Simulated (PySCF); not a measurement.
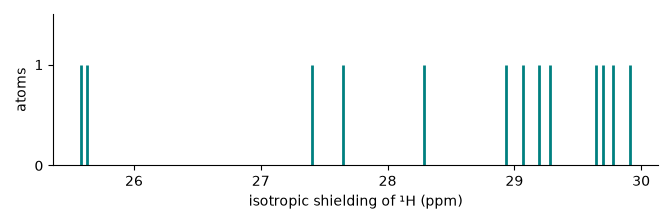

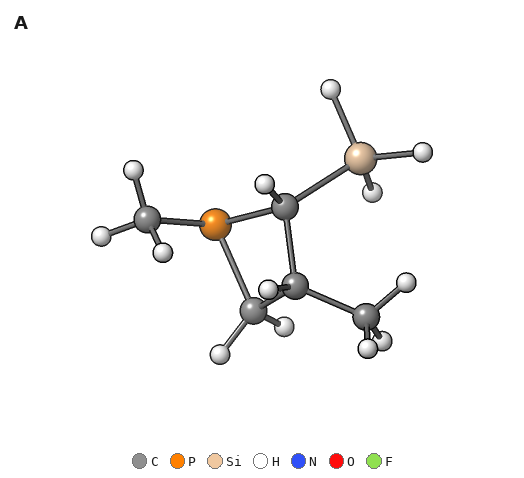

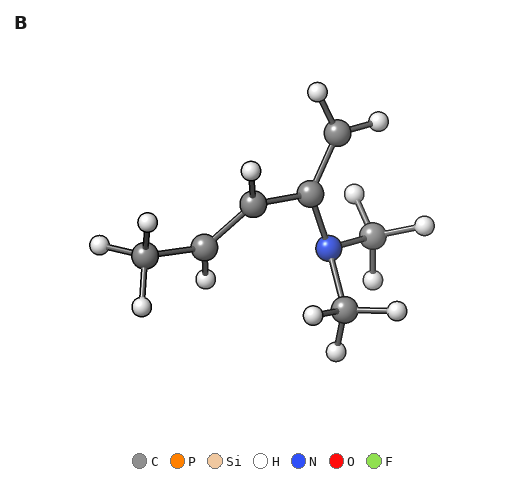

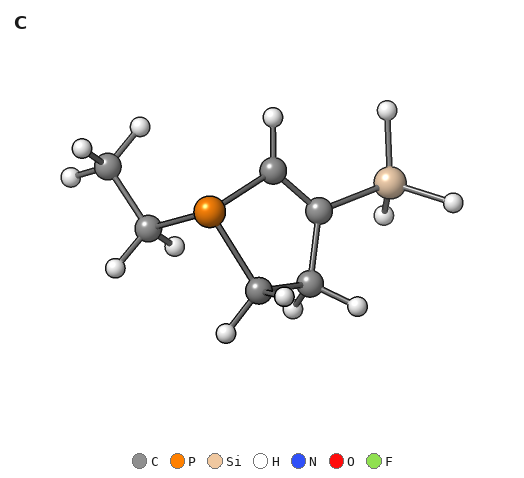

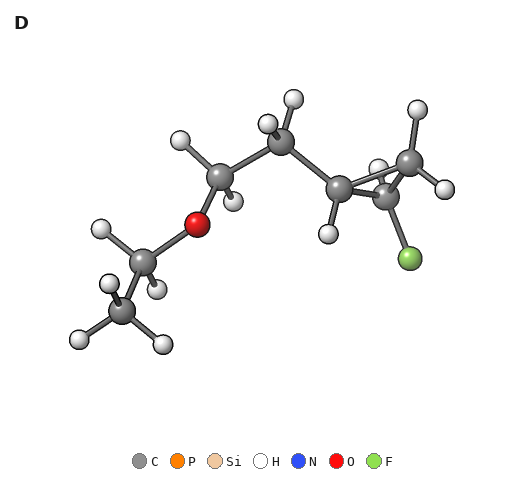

The sticks are computed shieldings of one of the molecules, for one fixed geometry (GFN2-xTB) with near-equal lines merged to their mean. Low shielding means a high chemical shift. Method: GIAO PBE0/pcSseg-1 NMR shielding, non-relativistic, gas phase (PySCF 2.14.0).

**Which molecule gives this pattern?**

B, `C=C(/C=C/C)N(C)C`. Its 13 H atoms give lines at 25.58, 25.63, 27.40, 27.65, 28.29, 28.93, 29.06, 29.20, 29.28, 29.65, 29.70, 29.78, 29.92 ppm.

The geometry is semi-empirical. Around P, Si such bond lengths and angles can be off by a tenth of an ångström or more and by several degrees, and values that hang on the shape move with them.

Timing: 4 timed runs behind this (PBE0/pcSseg-1 NMR shielding; inputs of 20 to 22 atoms) took 27 to 37 s of wall time each, on one thread of AMD EPYC 7B13 or Arm Neoverse V2. The hosts were shared with other jobs.
